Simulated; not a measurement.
**Geometry relaxation of Li₃SbS₃ (part 1 of 2)**

The run: geometry relaxation of Li₃SbS₃ (7 atoms in the cell). Method and program: DFT, PBEsol, plane waves, PAW, no spin polarisation.

The structure was built on a prototype by a generator; it need not be a known phase. Figures and captions count atoms from 1; the log counts them from 0 in places.

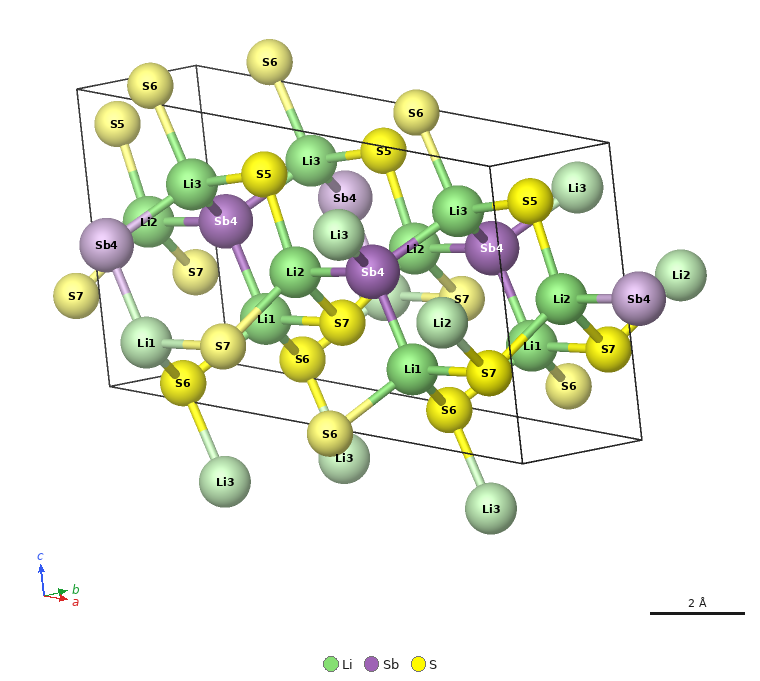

The starting structure (ball-and-stick view of the cell 2 times as large as that of the calculation, set on its symmetry axes, seen at an oblique angle; neighbours outside the cell are drawn fainter; atoms are numbered from 1 in the order of the input). Near neighbours in the crystal (not all of them lie inside the picture): Li has 3 S at 2.20 to 2.33 Å and 1 Sb at 2.29 to 2.32 Å; Li has 2 S at 2.21 to 2.33 Å and 2 Sb at 2.30 Å; Sb has 4 Li at 2.29 to 2.32 Å; S has 2 Li at 2.20 to 2.21 Å; S has 3 Li at 2.29 to 2.33 Å.

Input
```yaml
crystal:
  lattice:
    - [6.13124861, -1.82487717, 0.0]
    - [6.13124861, 1.82487717, 0.0]
    - [-0.97728523, 0.0, 6.32414119]
  atoms:
    - { symbol: Li, position: [0.2462815, 0.2462815, 0.746516] }
    - { symbol: Li, position: [0.509405, 0.509405, 0.488381] }
    - { symbol: Li, position: [0.7412275, 0.7412275, 0.253186] }
    - { symbol: Sb, position: [0.318218, 0.318218, 0.43747] }
    - { symbol: S, position: [0.559721, 0.559721, 0.172654] }
    - { symbol: S, position: [0.817327, 0.817327, 0.941378] }
    - { symbol: S, position: [0.057816, 0.057816, 0.710415] }
kpoints:
  mp_grid: { grid: [6, 6, 4] }
hamiltonian:
  xc: pbesol
scf:
  occupations: { method: fermi_dirac, width: 0.03 }
relax:
  f_tol: 0.01
  cell: {}
  max_steps: 120
```

Run as:
```bash
dft run input.yaml --threads 4 --pin off --max-ram 4608MiB --backend cpu --events-out ev --progress --plain --runs-dir out
```

Output
```
Engine: dft, aarch64-unknown-linux-gnu
Pseudopotentials: kind: paw
Pseudopotential: Li, paw, valence charge 3, recommended cutoff 420 eV (normal), Li.paw
Pseudopotential: Sb, paw, valence charge 15, recommended cutoff 420 eV (normal), Sb.paw
Pseudopotential: S, paw, valence charge 6, recommended cutoff 420 eV (normal), S.paw
Functional definition: PBEsol
  exchange = pbesol_x
  correlation = pbesol_c
Crystal: 7 atoms, lattice volume = 141.519 Å³
Basis set: ecut = 420 eV, 2775 PW (Γ), exchange–correlation on 90×90×90 points (8 copies of the dense FFT grid, shifted against one another)
Bands: 28, of which v1, the nominal top of the filled ones, is band 21 counted from 1 (20 counted from 0)
Symmetry: 2 space group operations
Space group: Cm (ITA 8), of the structure as read, at distance tolerance 5.2e-5 Å
k-points: 47 of 144 (time reversal used)
Non-local potential: Li, projectors of the file, l = 0: 3, l = 1: 2, l = 2: 1
Non-local potential: Sb, projectors of the file, l = 0: 2, l = 1: 2, l = 2: 2, l = 3: 2
Non-local potential: S, projectors of the file, l = 0: 2, l = 1: 2, l = 2: 2
PAW form: soft (Blöchl's): semilocal exchange-correlation on the pseudo side does not see the compensation charge
PAW frozen core: Sb, regenerated for the run's functional, and the local potential with it (the file was generated under x = pbe(κ = 0.804, μ = 0.2195149727645171), c = pbe(β = 0.06672455060314922))
PAW frozen core: S, regenerated for the run's functional, and the local potential with it (the file was generated under x = pbe(κ = 0.804, μ = 0.2195149727645171), c = pbe(β = 0.06672455060314922))
PAW one-centre angular grid: Li, 110 points (default); XC on 64 Gauss nodes
PAW one-centre angular grid: Sb, 590 points (default); XC on 64 Gauss nodes
PAW one-centre angular grid: S, 110 points (default); XC on 64 Gauss nodes
Initial density: superposition of atomic densities (neutral atoms: chi_scale 0, normalization atom), corrected by the library's trained network
Initial wavefunctions: pseudopotential atomic-orbital guess
Functional: x = pbesol(κ = 0.804, μ = 0.12345679012345678), c = pbesol(β = 0.046)
SCF iter   1: F=—  HF=-9669.130708 eV  |F-HF|=—  |Δ(HF+E_count)|=         —  Δρ=9.78e-3  dr2=5.20e-1  ethr=1.77e-3  ⟨swp⟩=10.0  Hψ=7547  notcnv=0
preconditioner: auto → Kerker (q_TF=auto, 2.228 Å⁻¹)  [metal: Δε(μ)=0.032 eV  Ē_g=8.181 eV  σ=0.030 eV  W_gap=0.25  n_scr=28 (ndim 8)  ℏωp=15.9 eV  f_vac=0.000  D(μ)=7.76/eV (n_scr^D=76)]
SCF iter   2: F=—  HF=-9669.093169 eV  |F-HF|=—  |Δ(HF+E_count)|=   3.75e-2  Δρ=5.06e-3  dr2=1.36e-1  ethr=1.24e-3  ⟨swp⟩=1.0  Hψ=1692  notcnv=0  defer=1
SCF iter   3: F=—  HF=-9669.080663 eV  |F-HF|=—  |Δ(HF+E_count)|=   1.25e-2  Δρ=8.59e-4  dr2=1.61e-3  ethr=3.24e-4  ⟨swp⟩=1.7  Hψ=1344  notcnv=0  defer=10
SCF iter   4: F=—  HF=-9669.081033 eV  |F-HF|=—  |Δ(HF+E_count)|=   3.70e-4  Δρ=2.40e-4  dr2=1.64e-4  ethr=3.83e-6  ⟨swp⟩=2.1  Hψ=1834  notcnv=0  defer=23
SCF iter   5: F=—  HF=-9669.081062 eV  |F-HF|=—  |Δ(HF+E_count)|=   2.91e-5  Δρ=8.93e-5  dr2=2.96e-5  ethr=3.90e-7  ⟨swp⟩=2.6  Hψ=1854  notcnv=0  defer=23
SCF iter   6: F=—  HF=-9669.081051 eV  |F-HF|=—  |Δ(HF+E_count)|=   1.09e-5  Δρ=2.75e-5  dr2=2.78e-6  ethr=7.05e-8  ⟨swp⟩=2.0  Hψ=1790  notcnv=0  defer=23
SCF iter   7: F=—  HF=-9669.081051 eV  |F-HF|=—  |Δ(HF+E_count)|=   2.76e-7  Δρ=9.26e-6  dr2=3.59e-7  ethr=6.63e-9  ⟨swp⟩=2.4  Hψ=1924  notcnv=0  defer=23
SCF iter   8: F=-9669.081051 eV  HF=-9669.081051 eV  |F-HF|=7.92e-9  |Δ(HF+E_count)|=   1.96e-8  Δρ=3.63e-6  dr2=3.60e-8  ethr=2.38e-10  ⟨swp⟩=5.0  Hψ=4508  notcnv=0
SCF 1 converged in 8 iterations: F = -9669.081051 eV  dr2 = 3.60e-8
  greatest PAW one-centre occupation: 1.000 electrons in one spin orbital (limit 2), on the Li atom at site 2 (counted from 0), in its partial waves of l = 0
relax step   1: F+E_penalty+E_count = -9669.08105105 eV  Δ(F+E_penalty+E_count) = +0.000e0 eV  max|allowed force component| = 2.200e0 eV/Å  Δτ_max = 0.0000 Å  P = +2.698 GPa  Ω = 141.519 Å³  (8 SCF iters, dr2 threshold 1.00e-7 eV, accepted)
Crystal: 7 atoms, lattice volume = 142.531 Å³
Basis set: ecut = 420 eV, 2809 PW (Γ), exchange–correlation on 90×90×90 points (8 copies of the dense FFT grid, shifted against one another)
Initial density: handed on by an earlier stage of this run
Initial wavefunctions: those handed on with the density
SCF iter   1: F=—  HF=-9670.771171 eV  |F-HF|=—  |Δ(HF+E_count)|=         —  Δρ=2.40e-2  dr2=3.65e0  ethr=3.10e-3  ⟨swp⟩=9.4  Hψ=6110  notcnv=0
preconditioner: auto → Kerker (q_TF=auto, 2.226 Å⁻¹)  [metal: Δε(μ)=0.008 eV  Ē_g=8.345 eV  σ=0.030 eV  W_gap=0.07  n_scr=28 (ndim 8)  ℏωp=15.9 eV  f_vac=0.000  D(μ)=6.78/eV (n_scr^D=58)]
SCF iter   2: F=—  HF=-9670.484891 eV  |F-HF|=—  |Δ(HF+E_count)|=   2.86e-1  Δρ=1.18e-2  dr2=9.52e-1  ethr=3.10e-3  ⟨swp⟩=1.1  Hψ=1697  notcnv=0  defer=9
SCF iter   3: F=—  HF=-9670.382089 eV  |F-HF|=—  |Δ(HF+E_count)|=   1.03e-1  Δρ=2.20e-3  dr2=1.48e-2  ethr=2.27e-3  ⟨swp⟩=2.0  Hψ=1495  notcnv=0  defer=36
SCF iter   4: F=—  HF=-9670.381451 eV  |F-HF|=—  |Δ(HF+E_count)|=   6.39e-4  Δρ=7.09e-4  dr2=2.11e-3  ethr=3.54e-5  ⟨swp⟩=3.0  Hψ=1977  notcnv=0  defer=43
SCF iter   5: F=—  HF=-9670.381200 eV  |F-HF|=—  |Δ(HF+E_count)|=   2.50e-4  Δρ=3.63e-4  dr2=5.49e-4  ethr=5.04e-6  ⟨swp⟩=1.6  Hψ=1492  notcnv=0  defer=43
SCF iter   6: F=—  HF=-9670.381116 eV  |F-HF|=—  |Δ(HF+E_count)|=   8.44e-5  Δρ=1.03e-4  dr2=5.71e-5  ethr=1.31e-6  ⟨swp⟩=2.4  Hψ=2177  notcnv=0  defer=43
SCF iter   7: F=—  HF=-9670.381110 eV  |F-HF|=—  |Δ(HF+E_count)|=   5.65e-6  Δρ=3.49e-5  dr2=4.40e-6  ethr=1.36e-7  ⟨swp⟩=3.0  Hψ=2208  notcnv=0  defer=43
SCF iter   8: F=-9670.381110 eV  HF=-9670.381110 eV  |F-HF|=7.18e-8  |Δ(HF+E_count)|=   2.11e-7  Δρ=1.17e-5  dr2=4.10e-7  ethr=1.67e-9  ⟨swp⟩=5.0  Hψ=4548  notcnv=0
SCF 2 converged in 8 iterations: F = -9670.381110 eV  dr2 = 4.10e-7
relax step   2: F+E_penalty+E_count = -9670.38111012 eV  Δ(F+E_penalty+E_count) = -1.300e0 eV  max|allowed force component| = 1.440e0 eV/Å  Δτ_max = 0.1949 Å  P = +0.283 GPa  Ω = 142.531 Å³  energy of the carried Pulay correction = -5.476e-5 eV  (8 SCF iters, dr2 threshold 7.00e-7 eV, accepted)
[... from here on the SCF iterations and repeated set-up lines of each step are left out, up to the last step ...]
SCF 3 converged in 7 iterations: F = -9671.427106 eV  dr2 = 4.44e-7
relax step   3: F+E_penalty+E_count = -9671.42710575 eV  Δ(F+E_penalty+E_count) = -1.046e0 eV  max|allowed force component| = 1.165e0 eV/Å  Δτ_max = 0.1975 Å  P = -1.174 GPa  Ω = 139.878 Å³  energy of the carried Pulay correction = +8.958e-5 eV  (7 SCF iters, dr2 threshold 7.00e-7 eV, accepted)
SCF 4 converged in 7 iterations: F = -9672.293382 eV  dr2 = 1.37e-7
relax step   4: F+E_penalty+E_count = -9672.29338206 eV  Δ(F+E_penalty+E_count) = -8.663e-1 eV  max|allowed force component| = 1.309e0 eV/Å  Δτ_max = 0.1951 Å  P = -1.848 GPa  Ω = 136.153 Å³  energy of the carried Pulay correction = +2.969e-4 eV  (7 SCF iters, dr2 threshold 7.00e-7 eV, accepted)
SCF 5 converged in 7 iterations: F = -9673.043569 eV  dr2 = 3.43e-7
relax step   5: F+E_penalty+E_count = -9673.04356922 eV  Δ(F+E_penalty+E_count) = -7.502e-1 eV  max|allowed force component| = 1.215e0 eV/Å  Δτ_max = 0.1951 Å  P = -1.514 GPa  Ω = 132.290 Å³  energy of the carried Pulay correction = +5.179e-4 eV  (7 SCF iters, dr2 threshold 7.00e-7 eV, accepted)
SCF 6 converged in 8 iterations: F = -9673.703225 eV  dr2 = 1.02e-7
relax step   6: F+E_penalty+E_count = -9673.70322514 eV  Δ(F+E_penalty+E_count) = -6.597e-1 eV  max|allowed force component| = 1.210e0 eV/Å  Δτ_max = 0.1951 Å  P = +0.208 GPa  Ω = 129.536 Å³  energy of the carried Pulay correction = +6.792e-4 eV  (8 SCF iters, dr2 threshold 7.00e-7 eV, accepted)
SCF 7 converged in 8 iterations: F = -9674.282433 eV  dr2 = 4.69e-7
relax step   7: F+E_penalty+E_count = -9674.28243315 eV  Δ(F+E_penalty+E_count) = -5.792e-1 eV  max|allowed force component| = 1.240e0 eV/Å  Δτ_max = 0.1955 Å  P = +2.637 GPa  Ω = 129.606 Å³  energy of the carried Pulay correction = +6.751e-4 eV  (8 SCF iters, dr2 threshold 7.00e-7 eV, accepted)
SCF 8 converged in 7 iterations: F = -9674.699980 eV  dr2 = 3.02e-7
relax step   8: F+E_penalty+E_count = -9674.69997970 eV  Δ(F+E_penalty+E_count) = -4.175e-1 eV  max|allowed force component| = 1.281e0 eV/Å  Δτ_max = 0.1949 Å  P = +3.860 GPa  Ω = 133.697 Å³  energy of the carried Pulay correction = +4.366e-4 eV  (7 SCF iters, dr2 threshold 7.00e-7 eV, accepted)
SCF 9 converged in 7 iterations: F = -9675.118601 eV  dr2 = 2.25e-7
relax step   9: F+E_penalty+E_count = -9675.11860102 eV  Δ(F+E_penalty+E_count) = -4.186e-1 eV  max|allowed force component| = 6.709e-1 eV/Å  Δτ_max = 0.1954 Å  P = +1.287 GPa  Ω = 141.260 Å³  energy of the carried Pulay correction = +1.404e-5 eV  (7 SCF iters, dr2 threshold 7.00e-7 eV, accepted)
SCF 10 converged in 7 iterations: F = -9675.472957 eV  dr2 = 1.92e-7
relax step  10: F+E_penalty+E_count = -9675.47295745 eV  Δ(F+E_penalty+E_count) = -3.544e-1 eV  max|allowed force component| = 4.267e-1 eV/Å  Δτ_max = 0.2000 Å  P = +2.435 GPa  Ω = 145.307 Å³  energy of the carried Pulay correction = -2.029e-4 eV  (7 SCF iters, dr2 threshold 7.00e-7 eV, accepted)
SCF 11 converged in 7 iterations: F = -9675.576905 eV  dr2 = 2.57e-7
relax step  11: F+E_penalty+E_count = -9675.57690471 eV  Δ(F+E_penalty+E_count) = -1.039e-1 eV  max|allowed force component| = 7.050e-1 eV/Å  Δτ_max = 0.1173 Å  P = +0.804 GPa  Ω = 154.352 Å³  energy of the carried Pulay correction = -6.664e-4 eV  (7 SCF iters, dr2 threshold 7.00e-7 eV, accepted)
SCF 12 converged in 7 iterations: F = -9675.745910 eV  dr2 = 4.93e-7
relax step  12: F+E_penalty+E_count = -9675.74590980 eV  Δ(F+E_penalty+E_count) = -1.690e-1 eV  max|allowed force component| = 4.358e-1 eV/Å  Δτ_max = 0.2000 Å  P = +0.502 GPa  Ω = 153.918 Å³  energy of the carried Pulay correction = -6.448e-4 eV  (7 SCF iters, dr2 threshold 7.00e-7 eV, accepted)
SCF 13 converged in 7 iterations: F = -9675.884355 eV  dr2 = 4.52e-7
relax step  13: F+E_penalty+E_count = -9675.88435456 eV  Δ(F+E_penalty+E_count) = -1.384e-1 eV  max|allowed force component| = 1.984e-1 eV/Å  Δτ_max = 0.1996 Å  P = +0.570 GPa  Ω = 153.424 Å³  energy of the carried Pulay correction = -6.202e-4 eV  (7 SCF iters, dr2 threshold 7.00e-7 eV, accepted)
SCF 14 converged in 7 iterations: F = -9675.973235 eV  dr2 = 5.74e-7
relax step  14: F+E_penalty+E_count = -9675.97323549 eV  Δ(F+E_penalty+E_count) = -8.888e-2 eV  max|allowed force component| = 3.766e-1 eV/Å  Δτ_max = 0.1924 Å  P = +0.588 GPa  Ω = 154.945 Å³  energy of the carried Pulay correction = -6.958e-4 eV  (7 SCF iters, dr2 threshold 7.00e-7 eV, accepted)
SCF 15 converged in 7 iterations: F = -9676.056989 eV  dr2 = 3.96e-7
relax step  15: F+E_penalty+E_count = -9676.05698850 eV  Δ(F+E_penalty+E_count) = -8.375e-2 eV  max|allowed force component| = 6.511e-1 eV/Å  Δτ_max = 0.1931 Å  P = +0.836 GPa  Ω = 159.549 Å³  energy of the carried Pulay correction = -9.202e-4 eV  (7 SCF iters, dr2 threshold 7.00e-7 eV, accepted)
SCF 16 converged in 7 iterations: F = -9676.161194 eV  dr2 = 2.19e-7
relax step  16: F+E_penalty+E_count = -9676.16119428 eV  Δ(F+E_penalty+E_count) = -1.042e-1 eV  max|allowed force component| = 3.279e-1 eV/Å  Δτ_max = 0.1993 Å  P = -0.429 GPa  Ω = 162.965 Å³  energy of the carried Pulay correction = -1.082e-3 eV  (7 SCF iters, dr2 threshold 7.00e-7 eV, accepted)
SCF 17 converged in 7 iterations: F = -9676.312688 eV  dr2 = 2.42e-7
relax step  17: F+E_penalty+E_count = -9676.31268821 eV  Δ(F+E_penalty+E_count) = -1.515e-1 eV  max|allowed force component| = 3.086e-1 eV/Å  Δτ_max = 0.1956 Å  P = -0.847 GPa  Ω = 162.600 Å³  energy of the carried Pulay correction = -1.065e-3 eV  (7 SCF iters, dr2 threshold 7.00e-7 eV, accepted)
SCF 18 converged in 7 iterations: F = -9676.492477 eV  dr2 = 3.07e-7
relax step  18: F+E_penalty+E_count = -9676.49247697 eV  Δ(F+E_penalty+E_count) = -1.798e-1 eV  max|allowed force component| = 3.536e-1 eV/Å  Δτ_max = 0.1957 Å  P = -1.165 GPa  Ω = 161.673 Å³  energy of the carried Pulay correction = -1.021e-3 eV  (7 SCF iters, dr2 threshold 7.00e-7 eV, accepted)
SCF 19 converged in 7 iterations: F = -9676.689490 eV  dr2 = 5.49e-7
relax step  19: F+E_penalty+E_count = -9676.68948960 eV  Δ(F+E_penalty+E_count) = -1.970e-1 eV  max|allowed force component| = 3.914e-1 eV/Å  Δτ_max = 0.1954 Å  P = -1.368 GPa  Ω = 160.307 Å³  energy of the carried Pulay correction = -9.565e-4 eV  (7 SCF iters, dr2 threshold 7.00e-7 eV, accepted)
SCF 20 converged in 7 iterations: F = -9676.913702 eV  dr2 = 6.26e-7
relax step  20: F+E_penalty+E_count = -9676.91370198 eV  Δ(F+E_penalty+E_count) = -2.242e-1 eV  max|allowed force component| = 3.295e-1 eV/Å  Δτ_max = 0.1933 Å  P = -0.637 GPa  Ω = 155.455 Å³  energy of the carried Pulay correction = -7.210e-4 eV  (7 SCF iters, dr2 threshold 7.00e-7 eV, accepted)
SCF 21 converged in 7 iterations: F = -9677.023448 eV  dr2 = 4.04e-7
relax step  21: F+E_penalty+E_count = -9677.02344765 eV  Δ(F+E_penalty+E_count) = -1.097e-1 eV  max|allowed force component| = 2.541e-1 eV/Å  Δτ_max = 0.1949 Å  P = +0.144 GPa  Ω = 151.786 Å³  energy of the carried Pulay correction = -5.378e-4 eV  (7 SCF iters, dr2 threshold 7.00e-7 eV, accepted)
SCF 22 converged in 7 iterations: F = -9677.084307 eV  dr2 = 2.30e-7
relax step  22: F+E_penalty+E_count = -9677.08430656 eV  Δ(F+E_penalty+E_count) = -6.086e-2 eV  max|allowed force component| = 2.139e-1 eV/Å  Δτ_max = 0.2000 Å  P = +0.616 GPa  Ω = 150.205 Å³  energy of the carried Pulay correction = -4.575e-4 eV  (7 SCF iters, dr2 threshold 7.00e-7 eV, accepted)
SCF 23 converged in 7 iterations: F = -9677.153675 eV  dr2 = 2.59e-7
relax step  23: F+E_penalty+E_count = -9677.15367535 eV  Δ(F+E_penalty+E_count) = -6.937e-2 eV  max|allowed force component| = 2.219e-1 eV/Å  Δτ_max = 0.1920 Å  P = +0.196 GPa  Ω = 151.584 Å³  energy of the carried Pulay correction = -5.276e-4 eV  (7 SCF iters, dr2 threshold 7.00e-7 eV, accepted)
SCF 24 converged in 7 iterations: F = -9677.273349 eV  dr2 = 2.69e-7
relax step  24: F+E_penalty+E_count = -9677.27334884 eV  Δ(F+E_penalty+E_count) = -1.197e-1 eV  max|allowed force component| = 2.468e-1 eV/Å  Δτ_max = 0.1921 Å  P = -0.599 GPa  Ω = 151.753 Å³  energy of the carried Pulay correction = -5.362e-4 eV  (7 SCF iters, dr2 threshold 7.00e-7 eV, accepted)
SCF 25 converged in 7 iterations: F = -9677.418007 eV  dr2 = 1.66e-7
relax step  25: F+E_penalty+E_count = -9677.41800699 eV  Δ(F+E_penalty+E_count) = -1.447e-1 eV  max|allowed force component| = 2.853e-1 eV/Å  Δτ_max = 0.1920 Å  P = -0.753 GPa  Ω = 149.804 Å³  energy of the carried Pulay correction = -4.369e-4 eV  (7 SCF iters, dr2 threshold 7.00e-7 eV, accepted)
SCF 26 converged in 7 iterations: F = -9677.577981 eV  dr2 = 2.09e-7
relax step  26: F+E_penalty+E_count = -9677.57798109 eV  Δ(F+E_penalty+E_count) = -1.600e-1 eV  max|allowed force component| = 4.659e-1 eV/Å  Δτ_max = 0.1938 Å  P = -1.056 GPa  Ω = 147.981 Å³  energy of the carried Pulay correction = -3.429e-4 eV  (7 SCF iters, dr2 threshold 7.00e-7 eV, accepted)
SCF 27 converged in 7 iterations: F = -9677.745972 eV  dr2 = 1.80e-7
relax step  27: F+E_penalty+E_count = -9677.74597245 eV  Δ(F+E_penalty+E_count) = -1.680e-1 eV  max|allowed force component| = 4.770e-1 eV/Å  Δτ_max = 0.1905 Å  P = -0.475 GPa  Ω = 144.865 Å³  energy of the carried Pulay correction = -1.795e-4 eV  (7 SCF iters, dr2 threshold 7.00e-7 eV, accepted)
SCF 28 converged in 7 iterations: F = -9677.904885 eV  dr2 = 6.49e-8
relax step  28: F+E_penalty+E_count = -9677.90488497 eV  Δ(F+E_penalty+E_count) = -1.589e-1 eV  max|allowed force component| = 2.954e-1 eV/Å  Δτ_max = 0.2000 Å  P = -0.381 GPa  Ω = 144.879 Å³  energy of the carried Pulay correction = -1.803e-4 eV  (7 SCF iters, dr2 threshold 7.00e-7 eV, accepted)
SCF 29 converged in 7 iterations: F = -9677.922887 eV  dr2 = 4.00e-8
relax step  29: F+E_penalty+E_count = -9677.92288676 eV  Δ(F+E_penalty+E_count) = -1.800e-2 eV  max|allowed force component| = 4.580e-1 eV/Å  Δτ_max = 0.1949 Å  P = +0.265 GPa  Ω = 143.523 Å³  energy of the carried Pulay correction = -1.080e-4 eV  (7 SCF iters, dr2 threshold 7.00e-7 eV, accepted)
SCF 30 converged in 7 iterations: F = -9677.985123 eV  dr2 = 9.02e-8
relax step  30: F+E_penalty+E_count = -9677.98512288 eV  Δ(F+E_penalty+E_count) = -6.224e-2 eV  max|allowed force component| = 1.805e-1 eV/Å  Δτ_max = 0.2000 Å  P = +0.076 GPa  Ω = 145.461 Å³  energy of the carried Pulay correction = -2.110e-4 eV  (7 SCF iters, dr2 threshold 7.00e-7 eV, accepted)
SCF 31 converged in 6 iterations: F = -9678.002233 eV  dr2 = 4.42e-7
relax step  31: F+E_penalty+E_count = -9678.00223322 eV  Δ(F+E_penalty+E_count) = -1.711e-2 eV  max|allowed force component| = 1.147e-1 eV/Å  Δτ_max = 0.0819 Å  P = -0.345 GPa  Ω = 146.251 Å³  energy of the carried Pulay correction = -2.527e-4 eV  (6 SCF iters, dr2 threshold 7.00e-7 eV, accepted)
SCF 32 converged in 7 iterations: F = -9678.042389 eV  dr2 = 7.07e-8
relax step  32: F+E_penalty+E_count = -9678.04238924 eV  Δ(F+E_penalty+E_count) = -4.016e-2 eV  max|allowed force component| = 1.386e-1 eV/Å  Δτ_max = 0.1967 Å  P = -0.577 GPa  Ω = 146.019 Å³  energy of the carried Pulay correction = -2.405e-4 eV  (7 SCF iters, dr2 threshold 7.00e-7 eV, accepted)
SCF 33 converged in 7 iterations: F = -9678.084663 eV  dr2 = 1.59e-7
relax step  33: F+E_penalty+E_count = -9678.08466275 eV  Δ(F+E_penalty+E_count) = -4.227e-2 eV  max|allowed force component| = 1.304e-1 eV/Å  Δτ_max = 0.1953 Å  P = -0.355 GPa  Ω = 143.879 Å³  energy of the carried Pulay correction = -1.271e-4 eV  (7 SCF iters, dr2 threshold 7.00e-7 eV, accepted)
SCF 34 converged in 7 iterations: F = -9677.989312 eV  dr2 = 1.88e-7
relax step  34: F+E_penalty+E_count = -9677.98931244 eV  Δ(F+E_penalty+E_count) = +9.535e-2 eV  max|allowed force component| = 4.815e-1 eV/Å  Δτ_max = 0.1357 Å  P = +1.891 GPa  Ω = 136.611 Å³  energy of the carried Pulay correction = +2.711e-4 eV  (7 SCF iters, dr2 threshold 7.00e-7 eV, rejected (line search))
SCF 35 converged in 11 iterations: F = -9678.096758 eV  dr2 = 1.78e-11
relax step  35: F+E_penalty+E_count = -9678.09675817 eV  Δ(F+E_penalty+E_count) = -1.210e-2 eV  max|allowed force component| = 6.826e-2 eV/Å  Δτ_max = 0.0555 Å  P = -0.180 GPa  Ω = 142.085 Å³  energy of the carried Pulay correction = -3.068e-5 eV  (11 SCF iters, accepted)
SCF 36 converged in 6 iterations: F = -9678.097467 eV  dr2 = 5.17e-8
relax step  36: F+E_penalty+E_count = -9678.09746726 eV  Δ(F+E_penalty+E_count) = -7.091e-4 eV  max|allowed force component| = 7.177e-2 eV/Å  Δτ_max = 0.0373 Å  P = +0.177 GPa  Ω = 141.577 Å³  energy of the carried Pulay correction = -3.172e-6 eV  (6 SCF iters, dr2 threshold 2.91e-7 eV, accepted)
SCF 37 converged in 5 iterations: F = -9678.098715 eV  dr2 = 9.25e-8
```

The PBEsol relaxation behind this (7 atoms in its input) took 3.1 min of wall time on 4 threads of Arm Neoverse V1, with a peak memory of 0.56 GiB. The host was shared, so the time is rough. The program was a development build.
